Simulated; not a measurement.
# Phonon-limited resistivity of CoPd in the L11 ordering, part 2 of 5

Each step names its level of theory.

So far. Step 2 (Relaxation): The largest force is now zero by symmetry and the largest stress component 0.0028 GPa.

The structure was built from a prototype and need not be the compound's stable phase.

## Step 3: Tight relaxation

Level of this step: DFT PBEsol, scalar-relativistic, plane waves, PAW.

No force is left; the cell is relaxed once more with another smearing and tight thresholds.

input.yaml

```yaml
crystal:
  lattice:
    - [3.6854633195, 1.8172497892, 1.8172497892]
    - [1.8172497892, 3.6854633195, 1.8172497892]
    - [1.8172497892, 1.8172497892, 3.6854633195]
  atoms:
    - { symbol: Co, position: [0.0, 0.0, 0.0], spin: 2.13 }
    - { symbol: Pd, position: [0.5, 0.5, 0.5], spin: 0.38 }
kpoints:
  mp_grid: { grid: [15, 15, 15] }
hamiltonian:
  xc: pbesol
scf:
  occupations: { method: gaussian, width: 0.15 }
output:
  forces: true
  stress: true
  eigenvalues: true
  populations: true
  write_density: true
  write_potential: true
  elf: true
  volumetric_format: npy
magnetization:
  spin_polarized: true
relax:
  adjacent_minimum: "off"
  f_tol: 0.001
  max_steps: 60
  cell: { stress_tol: 0.01 }
```

Command:

```bash
> dft run input.yaml --threads 4 --pin off --max-ram 8192MiB --backend cpu --events-out ev --progress --plain --runs-dir out
```

Numbers of over 12 decimals in the logs are rounded to 6 here.

Log:

```text
[the first part of the log is left out]
  E_ewald      = -5449.844655
  E_core_change = 0.490943  (= ΣΔE_core)
  E_smearing   = -0.025163  (= −TS)
  E_closure    = -0.000000  (closes the sum)
  Σ components = -11999.424673   (vs F -11999.424673, Δ=0.00e0)
[...]
--- Stress (GPa, compression-positive) ---
        0.002869      -0.000840      -0.000840
       -0.000840       0.002869      -0.000840
       -0.000840      -0.000840       0.002869
  P = ⅓ Tr σ = 0.0029 GPa (0.029 kbar)
--- Band table (eV; the first three rows and the last of 688) ---
[...]
--- Relaxed structure (3 steps of the walk, 3 accepted, 1 SCFs on fresh bases) ---
[...]
cell:  # Å, volume = 25.5523 Å³
    - [3.686149, 1.818092, 1.818092]
    - [1.818092, 3.686149, 1.818092]
    - [1.818092, 1.818092, 3.686149]
  atoms:
    - { symbol: Co, position: [0, 0, 0] }
    - { symbol: Pd, position: [0.500000, 0.500000, 0.500000] }
--- Löwdin populations: 2 sites ---
  site symbol       q [e]    m [muB]
     0     Co     16.9384     1.9178
     1     Pd     17.3097     0.3555
  spilling = 0.021482 (of n_electrons = 35.000000)
```

Run time: 39 s. Hardware: 4 threads of Arm Neoverse V1, shared host; peak memory 0.62 GiB; 2.5 min of CPU time.

Little changed from the start: no atom moved by 0.005 Å and no cell edge by 0.1 %.

Numbers from this step:

| Quantity | Value |
| --- | --- |
| magnetization | 2.184 μB |
| absolute magnetization | 2.371 μB |
| site moments | 1.934, 0.3345 μB |
| pressure | 0.002869 GPa |
| volume per atom | 12.78 Å³ |

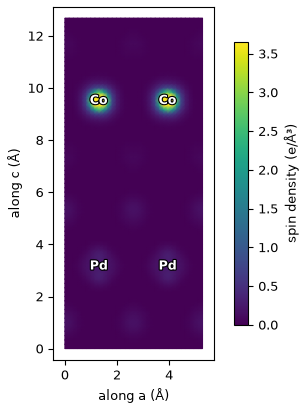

Spin density in the ac plane of the conventional cell at fractional y = 0.000, with atoms of Co and Pd within 0.2 Å of it. The map starts off the cell's origin, so that atoms lie inside it.

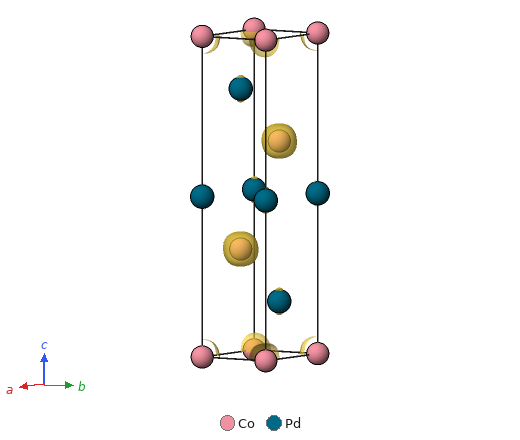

Surface of spin density = 0.25 e/Å³, which holds about 70 % of the integral of its size.

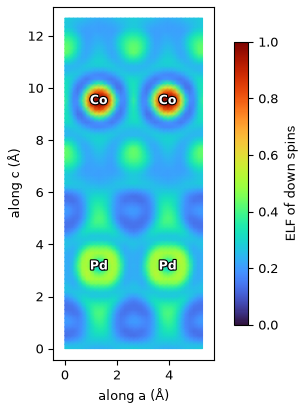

ELF of down spins in the ac plane of the conventional cell at fractional y = 0.000, with atoms of Co and Pd within 0.2 Å of it. It is the smooth field of the valence electrons, not physical close to the nuclei. The map starts off the cell's origin, so that atoms lie inside it.

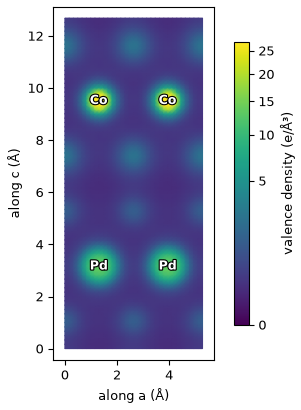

Valence density in the ac plane of the conventional cell at fractional y = 0.000, with atoms of Co and Pd within 0.2 Å of it. It is the smooth field of the valence electrons, not physical close to the nuclei. The map starts off the cell's origin, so that atoms lie inside it. The colour scale is stretched toward low values.

The largest force is now zero by symmetry and the largest stress component 0.0029 GPa, small enough for phonons.

## Step 4: Phonons: q 2×2×2, k 8×8×8

Couplings are defined for a stable lattice alone, so phonons come first.

input.yaml

```yaml
crystal:
  lattice:
    - [3.6861485029, 1.8180915916, 1.8180915916]
    - [1.8180915916, 3.6861485029, 1.8180915916]
    - [1.8180915916, 1.8180915916, 3.6861485029]
  atoms:
    - { symbol: Co, position: [0.0, 0.0, 0.0], spin: 2.13 }
    - { symbol: Pd, position: [0.5, 0.5, 0.5], spin: 0.37 }
kpoints:
  mp_grid: { grid: [8, 8, 8] }
hamiltonian:
  xc: pbesol
scf:
  occupations: { method: gaussian, width: 0.15 }
output:
  eigenvalues: true
  populations: true
magnetization:
  spin_polarized: true
phonons:
  method: dfpt
  qmesh: [2, 2, 2]
  temperatures: { t_max: 1000, t_step: 50 }
  qpath:
    path:
      - [[0.0, 0.0, 0.0], [0.5, 0.5, 0.5], [0.81163831, 0.18836169, 0.5]]
      - [[0.5, -0.18836169, 0.18836169], [0.5, 0.0, 0.0], [0.0, 0.0, 0.0], [0.34418085, -0.34418085, 0.0]]
      - [[0.65581915, 0.0, 0.34418085], [0.5, 0.0, 0.5], [0.0, 0.0, 0.0]]
    npoints: 10
```

Log:

```text
[...]
Crystal: 2 atoms, lattice volume = 25.552 Å³
Basis set: ecut = 420 eV, 513 PW (Γ), exchange–correlation on 64×64×64 points (8 copies of the dense FFT grid, shifted against one another)
Bands: 23, of which v1, the nominal top of the filled ones, is band 18 counted from 1 (17 counted from 0)
Symmetry: 12 space group operations
[...]
k-points: 65 of 512
[...]
Starting moments: Σ|m| = 2.5 μB on 2 of 2 sites
[...]
SCF 1 converged in 14 iterations: F = -11999.432301 eV  dr2 = 1.94e-8
[...]
a single point of the input's cell can leave the moments in the input for a lower state (scf.lower_state_search): this run first made a single point of its cell. This run's own SCFs start from the density of the state that the single point found, with the moments in the input. The single point stayed on the moments in the input.
[...]
Stability of the state it starts from, as read at its close in the collinear treatment: not read negative (Ritz values of 1 − χ₀K, real part plus size of imaginary part, from 0.67 to 0.82, by its mixing steps under the symmetry group of the SCF that read it); its run was given moments
[...]
SCF iter   1: F=—  HF=-11999.432300 eV  |F-HF|=—  |Δ(HF+E_count)|=         —  Δρ=1.14e-6 (↑1.06e-6 ↓1.14e-6)  dr2=3.71e-10  dr2_m=1.41e-10  M=2.254 μB ∫|m|=2.425 μB  β_m=0.65  ethr=1.98e-8  ⟨swp⟩=3.5  Hψ=20639  notcnv=0
eigensolver tolerance schedule: the retry pair's looser diagonalisation over-reported the residual by 18633.43 of it (diagonalisation noise at 0.13 of the residual, at the tolerance the schedule requests for it); recorded, not acted on — ethr = c·dr2/N_el stays at c = 1.0e-1
[...]
SCF iter   2: F=—  HF=-11999.432301 eV  |F-HF|=—  |Δ(HF+E_count)|=   1.32e-6  Δρ=8.10e-7 (↑8.10e-7 ↓7.02e-7)  dr2=2.75e-10  dr2_m=3.75e-11  M=2.254 μB ∫|m|=2.425 μB  β_m=0.43  ethr=1.06e-12  ⟨swp⟩=3.0  Hψ=6728  notcnv=0
[...]
SCF iter   8: F=-11999.432301 eV  HF=-11999.432301 eV  |F-HF|=3.64e-12  |Δ(HF+E_count)|=  1.82e-12  Δρ=5.45e-8 (↑4.47e-8 ↓5.45e-8)  dr2=2.57e-12  dr2_m=1.24e-14  M=2.254 μB ∫|m|=2.425 μB  ethr=1.00e-12  ⟨swp⟩=3.7  Hψ=10434  notcnv=0
SCF 2 converged in 8 iterations: F = -11999.432301 eV  dr2 = 2.57e-12
[...]
SCF iter   6: F=-11999.432301 eV  HF=-11999.432301 eV  |F-HF|=3.64e-12  |Δ(HF+E_count)|=  1.82e-12  Δρ=1.04e-7 (↑9.05e-8 ↓1.04e-7)  dr2=6.25e-12  dr2_m=4.99e-13  M=2.254 μB ∫|m|=2.425 μB  ethr=1.00e-12  ⟨swp⟩=2.0  Hψ=5110  notcnv=0
SCF 3 converged in 6 iterations: F = -11999.432301 eV  dr2 = 6.25e-12
phonons: the bands overlap, so this run is a metal and interpolates without the dipole-dipole term. If the crystal is really an insulator or semiconductor, its LO-TO splitting is missing
NSCF: frozen V_eff on 65 k-points
WARN: eigensolver did not converge (σ=↑ k=47): 1 band(s) unlocked after 20 sweeps at ethr=1.07e-12 eV (storage-precision floor; scheduled 1.00e-12 eV) (lowest unlocked band 22, counted from 0; max residual 1.75e-6 eV among the unlocked bands, 1.75e-6 eV over every band; other slots of this pass that fall short are told together in one closing line; warning suppressed until the next SCF loop or pass starts)
WARN: eigensolver did not converge in 2 slots of this pass, the one above among them; of largest residual over every band (σ=↓ k=47): 1 band(s) unlocked (lowest unlocked band 22, counted from 0; max residual 3.75e-6 eV among the unlocked bands, 3.75e-6 eV over every band); of lowest unlocked band (σ=↑ k=47): band 22
[...]
DFPT response loops at q = (0, 0, 0) (fractional): preconditioner auto → Kerker (q_TF=auto, 2.875 Å⁻¹) (partly filled bands, converged f_vac=0.000); β = 1.00, the filter's whole step (`scf.mixing.beta` (0.30) is not read by the response loops under this deck's `scf.mixing.preconditioner`; to damp them name `kerker` or `kerker_dos`, under which they read `scf.mixing.beta`, and type it under 1.00, their step now; both keys bind the ground state too); Broyden in place of MSR1
[...]
SCF converged after 8 iterations
Magnetization: 2.2536 μB (18.6268 up, 16.3732 down)
Absolute magnetization: 2.4247 μB (∫|ρ↑−ρ↓|, with the PAW one-centre terms)
[...]
Per-site moments (μB) at R_I (Å): [(1.961682, 1.075231), (0.369117, 1.075231)]
Free energy (F): -11999.432301 eV
[...]
Internal energy: -11999.412705 eV  (E = F + TS)
E sigma→0 (E₀):  -11999.422503 eV
Entropy (-TS):   -0.019596 eV (-9.798 meV/atom)
Fermi energy:    19.582442 eV
[...]
--- Band table (eV; the first three rows and the last of 130) ---
  k-point 0 ↑: bands = [... 14 lower, 16.6535, 17.7971, 17.7971, 18.8378, 18.8378, 19.7717, 26.2613, 36.6830, ... 1 higher]
  k-point 1 ↑: bands = [... 14 lower, 16.7767, 17.4990, 17.6588, 17.8663, 18.7162, 21.5865, 26.4431, 36.1845, ... 1 higher]
  k-point 2 ↑: bands = [... 14 lower, 16.9133, 17.2936, 17.6968, 18.1741, 18.4438, 23.6954, 27.3439, 31.7109, ... 1 higher]
  k-point 64 ↓: bands = [... 14 lower, 18.2904, 18.2904, 18.9256, 18.9256, 19.8399, 19.8399, 33.4034, 35.5996, ... 1 higher]
--- Phonons (Γ-DFPT): 2 representative perturbations + reference (Σ response iterations 6) ---
  ASR residual: 1.022e-4 → 0.000e0 eV/Å²; symmetrization residual: 6.785e-6 eV/Å²
  ASR residual per site (eV/Å²): 3.90e-5 1.02e-4
  Γ frequencies (cm⁻¹): 0.00 0.00 0.00 121.02 121.02 248.51
--- Phonons (arbitrary-q DFPT): 4 irreducible q on the 2×2×2 mesh ---
  q = [0.0000, 0.0000, 0.0000] (star 1, of the zone-centre solve; hermiticity 3.21e-6, symmetrization 4.83e-13): -0.00 -0.00 -0.00 121.02 121.02 248.51
  q = [0.0000, 0.0000, -0.5000] (star 3, 4 solved perturbations in 820 linear systems a pass and spin channel, the states on 260 of 512 k-point pairs; hermiticity 2.31e-7, symmetrization 4.40e-13): 118.84 139.41 151.62 163.82 245.36 276.90
[...]
q = [-0.5000, -0.5000, -0.5000] (star 1, 2 solved perturbations on 150 of 512 k-point pairs; hermiticity 1.09e-12, symmetrization 8.89e-13): 79.19 79.19 120.96 120.96 167.39 245.65
  sum rule: each row above includes the acoustic sum rule's correction from the zone centre's row sums; it moved no ω² by more than (0.51 cm⁻¹)²
  mesh force constants: q→R imaginary residual 1.09e-17; ASR residual 1.022e-4 → 0.000e0 eV/Å²; symmetrization residual 7.105e-15 eV/Å²
  interpolated dispersion: 73 rows × 6 modes
  density of states and harmonic sums: on the 28×28×28 q-mesh, interpolated from the force constants of a 2×2×2 supercell (no non-analytic term)
  largest difference from the sums on the solved wave vectors: F 5.64e-2 eV, S 8.87e-5 and C_V 3.23e-5 eV/K
  zero-point energy: 0.061002 eV/cell   skipped modes (ω ≤ 0): 3   left out of the sums: 2.28e-5 of the cell's modes: C_V's classical limit lies that fraction below 3 k_B per atom; for a crystal, a wire or a layer, F and S can be off by more, and a phonons.interpolated_qmesh denser along its periods is the remedy for the sampling
--- Löwdin populations: 2 sites ---
  site symbol       q [e]    m [muB]
     0     Co     16.9408     1.9526
     1     Pd     17.3047     0.3874
  spilling = 0.021556 (of n_electrons = 35.000000)
```

It took 2 min on 4 threads; peak memory 1.2 GiB.

This step gave:

| Quantity | Value |
| --- | --- |
| magnetization | 2.254 μB |
| absolute magnetization | 2.425 μB |
| site moments | 1.962, 0.3691 μB |
| zero point energy | 0.06100 eV/cell |
| share of imaginary modes in the plain interpolation between solved wavevectors | 0 |
| highest frequency, solved or plainly interpolated | 283.3 cm⁻¹ |
| Debye temperature (second moment) | 325 K |

Solved on the 2×2×2 mesh alone; all other wavevectors are interpolated. The phonon branches at the labelled points (cm⁻¹):

| point | branch 1 | branch 2 | branch 3 | branch 4 | branch 5 | branch 6 |
| --- | --- | --- | --- | --- | --- | --- |
| Γ | 0 | 0 | 0 | 121 | 121 | 248 |
| T | 79 | 79 | 121 | 121 | 167 | 246 |
| H2 | 85 | 122 | 175 | 213 | 230 | 260 |
| jump to H0 | 85 | 122 | 175 | 213 | 230 | 260 |
| L | 119 | 139 | 152 | 164 | 245 | 277 |
| Γ | 0 | 0 | 0 | 121 | 121 | 248 |
| S0 | 86 | 123 | 174 | 213 | 235 | 257 |
| jump to S2 | 86 | 123 | 174 | 213 | 235 | 257 |
| F | 61 | 91 | 169 | 176 | 211 | 283 |
| Γ | 0 | 0 | 0 | 121 | 121 | 248 |

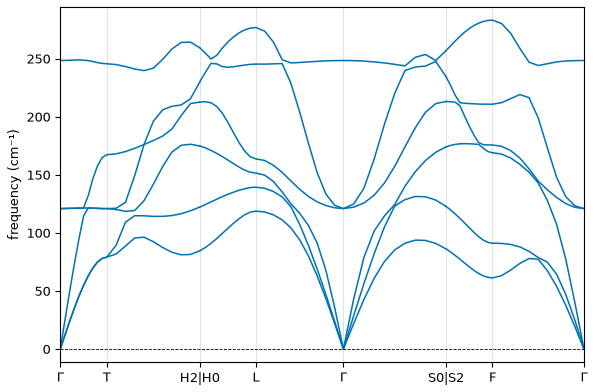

Phonon branches along the path.

Lowest modes at the softest wavevector of the mesh. The modes at q = (0.500, 0.000, 0.500) (shares of kinetic energy by element, %):

| mode | frequency (cm⁻¹) | Co % | Pd % |
| --- | --- | --- | --- |
| 1 | 61.3 | 50 | 50 |
| 2 | 91.2 | 85 | 15 |
| 3 | 169.1 | 15 | 85 |
| 4 | 175.8 | 67 | 33 |
| 5 | 210.9 | 72 | 28 |
| 6 | 283.3 | 11 | 89 |

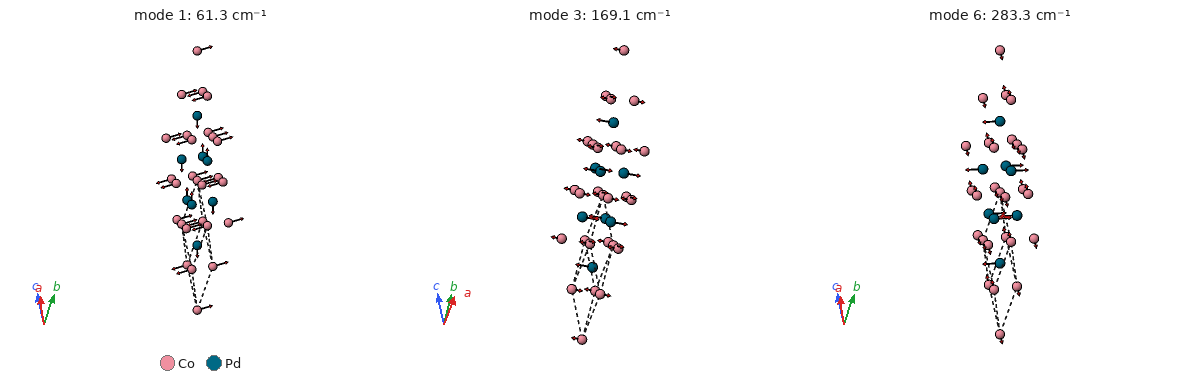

Displacement patterns of modes 1, 3 and 6 at q = (0.500, 0.000, 0.500); arrows are exaggerated. 2×2×2 cells are drawn. The axes are those of the cell as run, not the conventional ones. Some periodic images of atoms are drawn too.

Among the solved wavevectors the lowest mode, translations apart, is 61.3 cm⁻¹, so these are real on this k mesh.

[end of part 2 of 5]

[Logs are printed without paths, hosts, clocks, repeated set-up lines and the standing remarks that a program may print on its own settings, such as how far it seeks lower states.]

[Hosts, paths, dates, database ids (printed as entryN), source tags and the programs' standing remarks are cut or masked in the printed files.]
